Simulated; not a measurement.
# The atoms of 48SiO₂–28Al₂O₃–12SrO–12ZnO (mol %) glass

A 48SiO₂–28Al₂O₃–12SrO–12ZnO (mol %) glass at 3.18 g/cm³. 132 atoms were held at 4000 K as a melt, then quenched to 300 K at 10 K/ps, with the pair potential of Pedone and co-workers (2006). After that the atoms were relaxed with PBE in the fixed cell. At this density PBE finds a pressure of 2.8 GPa: the cell would rather grow. The frame is the periodic cell; solids at its faces reach over the edge.

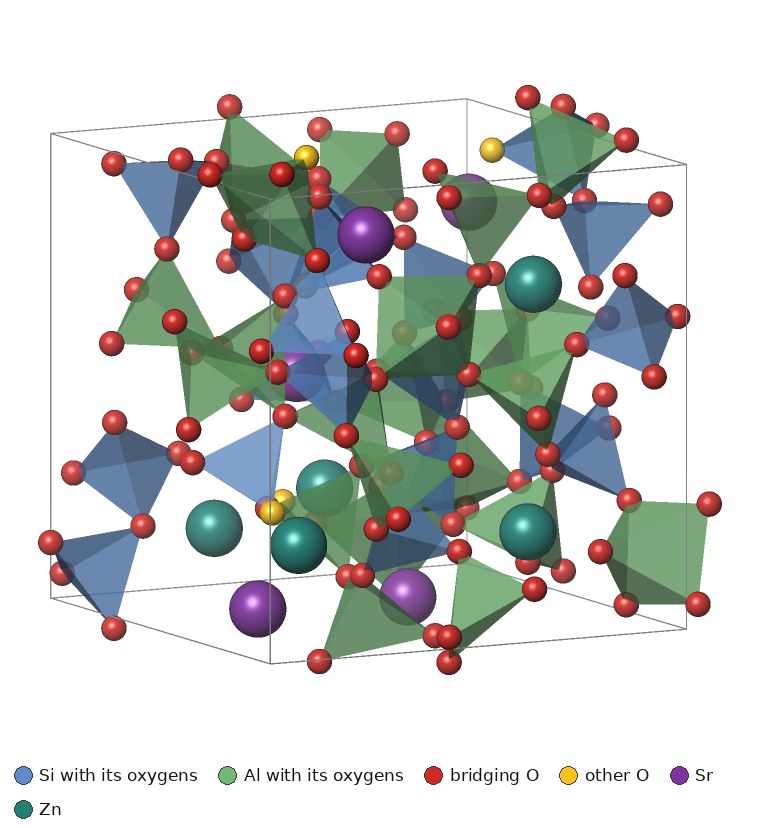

Each solid has a Si or Al atom inside and that atom's oxygens at its corners. 76 of the 81 oxygens (red) bridge: they belong to two or more such atoms. The other 5 (yellow) don't. Of the 97 pairs of neighbouring polyhedra, 94 share a corner and 3 an edge.

Unless a measurement is named, the values are calculated.

Run time: 7.7 min on 4 threads of Arm Neoverse V2, shared host (relaxation of atoms, PBE, Sr5Al22Zn5Si19O81, 132 atoms, k-mesh 1×1×1, cutoff 420 eV).
